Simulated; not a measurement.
**Single-point calculation of GeSi47F8 (part 1 of 2)**

- system: GeSi47F8 (slab, 56 atoms in the cell)
- method: DFT, HSE06, PAW, plane waves (unnamed code)

The structure is a generated slab.

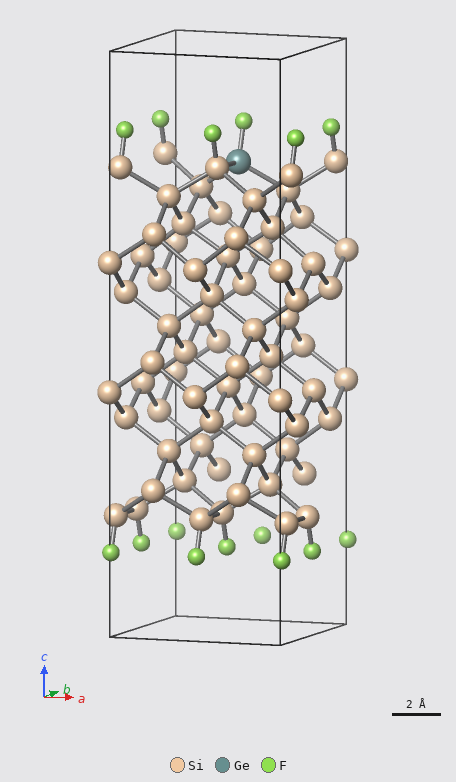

Fig. 1: The structure (ball-and-stick view of the cell of the calculation, with the vacuum cut short, seen slightly off an axis).

Results in brief

```tsv
quantity	value
outcome	converged
electrons treated	258
free energy	−40669.0844 eV
Fermi energy	0.907 eV
largest force (length of the vector)	0.398 eV/Å
hardware	1 × NVIDIA H100 80GB HBM3, 4 threads of AMD EPYC, 45 GiB of memory available, shared host
wall time	89 s (CPU time 2.8 min)
peak memory	5.4 GiB
```

Input file
```yaml
crystal:
  lattice:
    - [5.432790, 5.432790, 0.000000]
    - [-5.432790, 5.432790, 0.000000]
    - [0.000000, 0.000000, 30.440171]
  atoms:
    - { symbol: Si, position: [0.000294, 0.092997, 0.259777] }
    - { symbol: Si, position: [0.000287, 0.994928, 0.433537] }
    - { symbol: Si, position: [0.000291, 0.002189, 0.613381] }
    - { symbol: Si, position: [0.500247, 0.407833, 0.259878] }
    - { symbol: Si, position: [0.500311, 0.505932, 0.433347] }
    - { symbol: Si, position: [0.500260, 0.499366, 0.614157] }
    - { symbol: Si, position: [0.250459, 0.010518, 0.299148] }
    - { symbol: Si, position: [0.252239, 0.996628, 0.477681] }
    - { symbol: Si, position: [0.259835, 0.002181, 0.655729] }
    - { symbol: Si, position: [0.750656, 0.490179, 0.299187] }
    - { symbol: Si, position: [0.751771, 0.504081, 0.477583] }
    - { symbol: Si, position: [0.761749, 0.499297, 0.656109] }
    - { symbol: Si, position: [0.000238, 0.407343, 0.259689] }
    - { symbol: Si, position: [0.000312, 0.505937, 0.432685] }
    - { symbol: Si, position: [0.000304, 0.497728, 0.608679] }
    - { symbol: Si, position: [0.500295, 0.093382, 0.259746] }
    - { symbol: Si, position: [0.500288, 0.994588, 0.432636] }
    - { symbol: Si, position: [0.500260, 0.002002, 0.608866] }
    - { symbol: Si, position: [0.249838, 0.490144, 0.299193] }
    - { symbol: Si, position: [0.248853, 0.504082, 0.477583] }
    - { symbol: Si, position: [0.238830, 0.499296, 0.656126] }
    - { symbol: Si, position: [0.750140, 0.010562, 0.299157] }
    - { symbol: Si, position: [0.748338, 0.996629, 0.477683] }
    - { symbol: Si, position: [0.740714, 0.002219, 0.655717] }
    - { symbol: Si, position: [0.250197, 0.750392, 0.340457] }
    - { symbol: Si, position: [0.250430, 0.750158, 0.523206] }
    - { symbol: Si, position: [0.245321, 0.751815, 0.700323] }
    - { symbol: Si, position: [0.750377, 0.250308, 0.347491] }
    - { symbol: Si, position: [0.749737, 0.250554, 0.521242] }
    - { symbol: Si, position: [0.751369, 0.249924, 0.701493] }
    - { symbol: Si, position: [0.000320, 0.249649, 0.391310] }
    - { symbol: Si, position: [0.000307, 0.245327, 0.565738] }
    - { symbol: Si, position: [0.000323, 0.159928, 0.741367] }
    - { symbol: Si, position: [0.500299, 0.749581, 0.385776] }
    - { symbol: Si, position: [0.500290, 0.745461, 0.567665] }
    - { symbol: Si, position: [0.250250, 0.250253, 0.347488] }
    - { symbol: Si, position: [0.250858, 0.250549, 0.521240] }
    - { symbol: Si, position: [0.249325, 0.249910, 0.701491] }
    - { symbol: Si, position: [0.750382, 0.750404, 0.340453] }
    - { symbol: Si, position: [0.750157, 0.750148, 0.523206] }
    - { symbol: Si, position: [0.755301, 0.751836, 0.700310] }
    - { symbol: Si, position: [0.000283, 0.751260, 0.385894] }
    - { symbol: Si, position: [0.000292, 0.754551, 0.567526] }
    - { symbol: Si, position: [0.000324, 0.841605, 0.741111] }
    - { symbol: Si, position: [0.500308, 0.250896, 0.391259] }
    - { symbol: Si, position: [0.500301, 0.255856, 0.566321] }
    - { symbol: Si, position: [0.500334, 0.333495, 0.741240] }
    - { symbol: Ge, position: [0.500329, 0.658429, 0.740071] }
    - { symbol: F, position: [0.000217, 0.019129, 0.210260] }
    - { symbol: F, position: [0.500193, 0.481639, 0.210357] }
    - { symbol: F, position: [0.000303, 0.480973, 0.210150] }
    - { symbol: F, position: [0.500366, 0.020078, 0.210179] }
    - { symbol: F, position: [0.000319, 0.229027, 0.791244] }
    - { symbol: F, position: [0.500467, 0.736616, 0.794279] }
    - { symbol: F, position: [0.000139, 0.769789, 0.790704] }
    - { symbol: F, position: [0.500307, 0.265629, 0.791118] }
kpoints:
  mp_grid: { grid: [2, 2, 1] }
hamiltonian:
  xc: hse06
scf:
  occupations: { method: fermi_dirac, width: 0.01 }
output:
  forces: true
  eigenvalues: true
  populations: true
  eigenstates: { kpoints: [[0, 0, 0]], e_range: [-4.0, 4.0], localisation: true }
```

Launched with:
```bash
dft run in.yaml --threads 4 --pin off --max-ram 42750MiB --runs-dir r --events-out ev --progress --plain --backend cuda --devices 0, --max-vram 37GiB
```

What the program printed
```
Pseudopotentials: kind: paw
Functional definition: HSE06
  parameter a = 0.25
  parameter omega = 0.11/bohr
  exchange = pbe_x - a*pbe_x_sr(omega) + a*exact_x_sr(omega)
  correlation = pbe_c
Crystal: 56 atoms, lattice volume = 1796.896 Å³
Basis set: ecut = 420 eV, 35105 PW (Γ), exchange–correlation on 108×108×432 points (8 copies of the dense FFT grid, shifted against one another)
Bands: 185, of which v1, the nominal top of the filled ones, is band 129 counted from 1 (128 counted from 0)
Symmetry: 1 space group operations
Space group: P1 (ITA 1), of the structure as read, at distance tolerance 1.2e-4 Å
k-points: 4
Non-local potential: Si, projectors of the file, l = 0: 2, l = 1: 2, l = 2: 2
Non-local potential: Ge, projectors of the file, l = 0: 2, l = 1: 2, l = 2: 3, l = 3: 1
Non-local potential: F, projectors of the file, l = 0: 2, l = 1: 2, l = 2: 1
PAW form: soft (Blöchl's): semilocal exchange-correlation on the pseudo side does not see the compensation charge
PAW frozen core: Si, regenerated for the run's functional, and the local potential with it (the file was generated under x = pbe(κ = 0.804, μ = 0.2195149727645171), c = pbe(β = 0.06672455060314922))
PAW frozen core: Ge, regenerated for the run's functional, and the local potential with it (the file was generated under x = pbe(κ = 0.804, μ = 0.2195149727645171), c = pbe(β = 0.06672455060314922))
PAW frozen core: F, regenerated for the run's functional, and the local potential with it (the file was generated under x = pbe(κ = 0.804, μ = 0.2195149727645171), c = pbe(β = 0.06672455060314922))
PAW one-centre angular grid: Si, 110 points (default); XC on 64 Gauss nodes
PAW one-centre angular grid: Ge, 590 points (default); XC on 64 Gauss nodes
PAW one-centre angular grid: F, 110 points (default); XC on 64 Gauss nodes
Initial density: superposition of atomic densities (neutral atoms: chi_scale 0, normalization atom), corrected by the library's trained network
Initial wavefunctions: pseudopotential atomic-orbital guess
Functional: x = pbe(κ = 0.804, μ = 0.2195149727645171), c = pbe(β = 0.06672455060314922), warm-up for x = pbe(κ = 0.804, μ = 0.2195149727645171) + 0.25 (exact − pbe) at short range (hse, ω = 0.20786987370883472 Å⁻¹), c = pbe(β = 0.06672455060314922); HSE06 as pw.x's `hse` composes it (authors' and Libxc's form: `xc: wpbeh`)
SCF iter   1: F=—  HF=-40647.015416 eV  |F-HF|=—  |Δ(HF+E_count)|=         —  Δρ=1.98e-3  dr2=1.89e-1  ethr=1.77e-3  ⟨swp⟩=13.5  Hψ=4469  notcnv=0
preconditioner: auto → none  [insulator: Δε(μ)=0.765 eV  Ē_g=8.228 eV  σ=0.010 eV  W_gap=1.00  n_scr=246 (ndim 8)  ℏωp=13.3 eV  f_vac=0.385  D(μ)=0.00/eV (n_scr^D=0)]
SCF iter   2: F=—  HF=-40647.129851 eV  |F-HF|=—  |Δ(HF+E_count)|=   1.14e-1  Δρ=1.88e-3  dr2=1.06e0  ethr=7.33e-5  ⟨swp⟩=8.2  Hψ=2688  notcnv=0
SCF iter   3: F=—  HF=-40647.054148 eV  |F-HF|=—  |Δ(HF+E_count)|=   7.57e-2  Δρ=1.30e-3  dr2=3.48e-1  ethr=7.33e-5  ⟨swp⟩=8.2  Hψ=2407  notcnv=0
SCF iter   4: F=—  HF=-40647.024740 eV  |F-HF|=—  |Δ(HF+E_count)|=   2.94e-2  Δρ=5.13e-4  dr2=2.63e-2  ethr=7.33e-5  ⟨swp⟩=6.2  Hψ=1974  notcnv=0
SCF iter   5: F=—  HF=-40647.027454 eV  |F-HF|=—  |Δ(HF+E_count)|=   2.71e-3  Δρ=3.17e-4  dr2=2.39e-2  ethr=1.02e-5  ⟨swp⟩=8.8  Hψ=2172  notcnv=0  defer=8
iter 6 solved again at ethr=1.82e-7 eV; its pass at ethr=9.25e-6 eV (dr2=4.69e-4 eV) is discarded
SCF iter   6: F=—  HF=-40647.025613 eV  |F-HF|=—  |Δ(HF+E_count)|=   1.84e-3  Δρ=1.61e-4  dr2=4.62e-4  ethr=1.82e-7  ⟨swp⟩=3.0  Hψ=3278  notcnv=0
SCF iter   7: F=—  HF=-40647.025998 eV  |F-HF|=—  |Δ(HF+E_count)|=   3.85e-4  Δρ=6.31e-5  dr2=1.72e-4  ethr=1.79e-7  ⟨swp⟩=4.8  Hψ=1461  notcnv=0
SCF iter   8: F=-40647.026120 eV  HF=-40647.026111 eV  |F-HF|=8.40e-6  |Δ(HF+E_count)|=   1.14e-4  Δρ=3.60e-5  dr2=2.67e-5  ethr=6.68e-8  ⟨swp⟩=4.2  Hψ=1311  notcnv=0
SCF 1 stopped early in 8 iterations: F = -40647.026120 eV  dr2 = 2.67e-5
  greatest PAW one-centre occupation: 0.999 electrons in one spin orbital (limit 2), on the Ge atom at site 47 (counted from 0), in its partial waves of l = 2
Initial density: handed on by an earlier stage of this run
Initial wavefunctions: those handed on with the density
Functional: x = pbe(κ = 0.804, μ = 0.2195149727645171) + 0.25 (exact − pbe) at short range (hse, ω = 0.20786987370883472 Å⁻¹), c = pbe(β = 0.06672455060314922); HSE06 as pw.x's `hse` composes it (authors' and Libxc's form: `xc: wpbeh`)
Exchange kernel: α = 0.2500, screened, ω = 0.2079 Å⁻¹, Wigner–Seitz truncation, v(0) = 1036.0198 eV·Å³, q-mesh 2×2×1, nearest image of the exchange supercell L = 15.37 Å, pair-density grid 40×40×144, without the augmentation charges, whose exchange is taken in its separable form by FFT convolution over the k-point mesh (sized by the pseudopotential files, 54×54×216 at the most), smooth part of the
Frozen-core exchange: fock
SCF iter   1: F=—  HF=-40669.100061 eV  |F-HF|=—  |Δ(HF+E_count)|=         —  Δρ=3.96e-3  dr2=3.39e-1  ethr=1.04e-7  ⟨swp⟩=14.0  Hψ=5043  notcnv=0
preconditioner: auto → none  [insulator: Δε(μ)=1.325 eV  Ē_g=9.705 eV  σ=0.010 eV  W_gap=1.00  n_scr=246 (ndim 8)  ℏωp=13.3 eV  f_vac=0.388  D(μ)=0.00/eV (n_scr^D=0)]
SCF iter   2: F=—  HF=-40669.019513 eV  |F-HF|=—  |Δ(HF+E_count)|=   8.05e-2  Δρ=3.02e-3  dr2=2.01e-1  ethr=1.04e-7  ⟨swp⟩=7.5  Hψ=3797  notcnv=0  defer=4
SCF iter   3: F=—  HF=-40668.988084 eV  |F-HF|=—  |Δ(HF+E_count)|=   3.14e-2  Δρ=1.04e-3  dr2=4.64e-2  ethr=1.04e-7  ⟨swp⟩=6.2  Hψ=3540  notcnv=0  defer=2
SCF iter   4: F=—  HF=-40669.090333 eV  |F-HF|=—  |Δ(HF+E_count)|=   1.02e-1  Δρ=9.41e-4  dr2=4.18e-2  ethr=1.04e-7  ⟨swp⟩=6.0  Hψ=3594  notcnv=0
SCF iter   5: F=—  HF=-40669.087621 eV  |F-HF|=—  |Δ(HF+E_count)|=   2.71e-3  Δρ=3.74e-4  dr2=4.16e-2  ethr=1.04e-7  ⟨swp⟩=6.0  Hψ=3201  notcnv=0
SCF iter   6: F=—  HF=-40669.082117 eV  |F-HF|=—  |Δ(HF+E_count)|=   5.50e-3  Δρ=1.58e-4  dr2=4.24e-3  ethr=1.04e-7  ⟨swp⟩=5.8  Hψ=2597  notcnv=0
SCF iter   7: F=—  HF=-40669.081626 eV  |F-HF|=—  |Δ(HF+E_count)|=   4.90e-4  Δρ=6.25e-5  dr2=7.41e-4  ethr=1.04e-7  ⟨swp⟩=5.5  Hψ=1700  notcnv=0
SCF iter   8: F=—  HF=-40669.084628 eV  |F-HF|=—  |Δ(HF+E_count)|=   3.00e-3  Δρ=1.11e-4  dr2=7.28e-4  ethr=1.04e-7  ⟨swp⟩=5.2  Hψ=2666  notcnv=0
SCF iter   9: F=-40669.084460 eV  HF=-40669.084484 eV  |F-HF|=2.39e-5  |Δ(HF+E_count)|=   1.44e-4  Δρ=2.31e-5  dr2=4.47e-5  ethr=1.04e-7  ⟨swp⟩=3.2  Hψ=1404  notcnv=0
SCF 2 stopped early in 9 iterations: F = -40669.084460 eV  dr2 = 4.47e-5
  Residual-converged pass: ⟨swp⟩=5.0  Hψ=2562  notcnv=0  max |occ|·‖R‖ = 6.1e-6 eV (tolerance 6.7e-6 eV)  dr2=4.38e-5  dr2_onsite=5.14e-7  max |Δocc| = 0.0e0
  greatest PAW one-centre occupation: 0.998 electrons in one spin orbital (limit 2), on the Ge atom at site 47 (counted from 0), in its partial waves of l = 2
hybrid outer 1: dexx = +1.214e-1 eV, tail = 1.68e-4 eV
SCF iter   1: F=—  HF=-40669.084363 eV  |F-HF|=—  |Δ(HF+E_count)|=         —  Δρ=2.50e-5  dr2=2.94e-5  ethr=3.25e-7  ⟨swp⟩=8.0  Hψ=1978  notcnv=0
preconditioner: auto → none  [insulator: Δε(μ)=1.373 eV  Ē_g=9.652 eV  σ=0.010 eV  W_gap=1.00  n_scr=246 (ndim 8)  ℏωp=13.3 eV  f_vac=0.390  D(μ)=0.00/eV (n_scr^D=0)]
SCF iter   2: F=—  HF=-40669.084358 eV  |F-HF|=—  |Δ(HF+E_count)|=   4.58e-6  Δρ=9.36e-6  dr2=2.75e-6  ethr=1.07e-8  ⟨swp⟩=3.0  Hψ=1354  notcnv=0
SCF iter   3: F=—  HF=-40669.084361 eV  |F-HF|=—  |Δ(HF+E_count)|=   2.28e-6  Δρ=7.69e-6  dr2=2.96e-6  ethr=9.67e-10  ⟨swp⟩=6.5  Hψ=1814  notcnv=0  defer=2
SCF iter   4: F=—  HF=-40669.084361 eV  |F-HF|=—  |Δ(HF+E_count)|=   1.13e-8  Δρ=3.71e-6  dr2=1.64e-6  ethr=9.67e-10  ⟨swp⟩=3.5  Hψ=1358  notcnv=0
SCF iter   5: F=—  HF=-40669.084360 eV  |F-HF|=—  |Δ(HF+E_count)|=   2.08e-7  Δρ=2.11e-6  dr2=1.81e-7  ethr=6.15e-10  ⟨swp⟩=2.8  Hψ=1275  notcnv=0
SCF iter   6: F=—  HF=-40669.084360 eV  |F-HF|=—  |Δ(HF+E_count)|=   3.86e-9  Δρ=8.25e-7  dr2=2.55e-8  ethr=4.86e-11  ⟨swp⟩=5.8  Hψ=1866  notcnv=0
SCF iter   7: F=—  HF=-40669.084361 eV  |F-HF|=—  |Δ(HF+E_count)|=   1.18e-7  Δρ=8.20e-7  dr2=3.53e-8  ethr=4.03e-12 (applied; sched 3.49e-12)  ⟨swp⟩=7.8  Hψ=2400  notcnv=0  defer=2
SCF iter   8: F=-40669.084361 eV  HF=-40669.084361 eV  |F-HF|=2.02e-9  |Δ(HF+E_count)|=   6.69e-9  Δρ=2.88e-7  dr2=2.70e-9  ethr=3.49e-12  ⟨swp⟩=4.0  Hψ=1705  notcnv=0
SCF 3 converged in 8 iterations: F = -40669.084361 eV  dr2 = 2.70e-9
  Residual-converged pass: ⟨swp⟩=3.0  Hψ=1225  notcnv=0  max |occ|·‖R‖ = 2.3e-6 eV (tolerance 2.4e-6 eV)  dr2=2.73e-9  dr2_onsite=8.84e-11  max |Δocc| = 0.0e0
hybrid outer 2: dexx = +2.671e-6 eV, tail = 4.33e-8 eV, Δε = 3.27e-3 eV (about 6.66e-5 eV left of the loop's levels), ΔF = 2.42e-2 eV/Å (tail 2.23e-3)
SCF iter   1: F=—  HF=-40669.084361 eV  |F-HF|=—  |Δ(HF+E_count)|=         —  Δρ=6.89e-7  dr2=6.60e-9  ethr=8.39e-11  ⟨swp⟩=13.2  Hψ=2361  notcnv=0
SCF iter   2: F=-40669.084361 eV  HF=-40669.084361 eV  |F-HF|=1.68e-9  |Δ(HF+E_count)|=   1.73e-9  Δρ=2.85e-7  dr2=2.08e-9  ethr=2.59e-12 (applied; sched 2.51e-12)  ⟨swp⟩=4.0  Hψ=1663  notcnv=0
SCF 4 converged in 2 iterations: F = -40669.084361 eV  dr2 = 2.08e-9
  Residual-converged pass: ⟨swp⟩=3.0  Hψ=1554  notcnv=0  max |occ|·‖R‖ = 6.8e-7 eV (tolerance 7.6e-7 eV)  dr2=2.14e-9  dr2_onsite=6.17e-11  max |Δocc| = 0.0e0
```

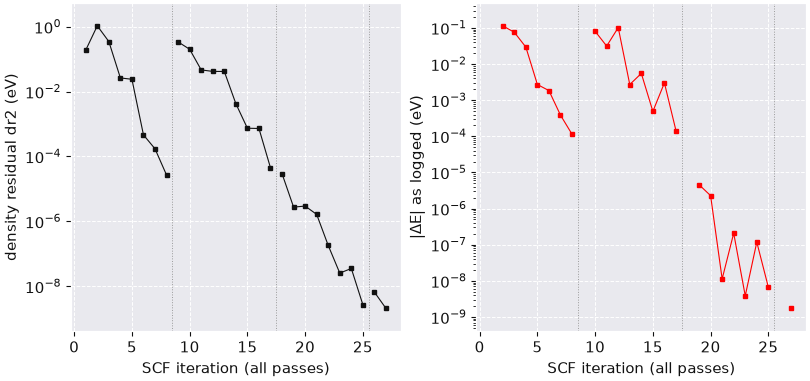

Fig. 2: Convergence of the self-consistent field: density residual dr2 and size of the energy change against the SCF iteration. The run starts with a semilocal functional; after that each stretch between dotted lines is one SCF of the hybrid functional between two exact rebuilds of the exchange operator by the outer loop. Early passes are stopped at a loose threshold. The passes take 8, 9, 8 and 2 iterations.

```
hybrid outer 3: dexx = +1.043e-9 eV, tail = 4.29e-9 eV, Δε = 9.19e-5 eV (about 3.93e-5 eV left of the loop's levels), ΔF = 2.33e-4 eV/Å (tail 2.66e-4)
NSCF: frozen V_eff on 1 k-points
hybrid SCF converged: 3 outer / 19 inner (+8 warm-up), last move |dexx| = 1.04e-9 eV, tail = 4.29e-9 eV
Stability not checked: this state was not tested for a lower state beside it, because the functional holds exact exchange (a hybrid, or Hartree-Fock), whose exchange loop this test does not read (fock_operator; see scf.lower_state_search)
Free energy (F): -40669.084361 eV
Harris-Foulkes:  -40669.084361 eV  (|F-HF|=1.68e-9)
Internal energy: -40669.084361 eV  (E = F + TS)
E sigma→0 (E₀):  -40669.084361 eV
Fermi energy:    0.907371 eV
--- Per-component energies (eV) ---
  E_band       = -1942.223970
  E_kinetic    = 3686.119788
  E_local      = -66679.600601  (includes V_loc(G=0)·N_el)
  E_nonlocal   = 2179.692074
  E_hartree    = 31626.556713
  E_xc         = -2683.223903
  E_vxc        = -2492.060330  (∫ρ·V_xc dr)
  E_exx        = -530.201469  (= α·E_x^exact, valence–valence)
  E_paw        = -27836.905789  (= ΣΔE_a)
  E_vpaw       = -829.101047  (= ΣTr[D̂ρ^β])
  E_aug_tail   = 0.016973  (compensation charges beyond the density's cutoff)
  E_ewald      = 19571.847279
  E_core_change = -3.385424  (= ΣΔE_core)
  E_smearing   = -0.000000  (= −TS)
  E_closure    = -0.000001  (closes the sum)
  Σ components = -40669.084361   (vs F -40669.084361, Δ=-7.28e-12)
```
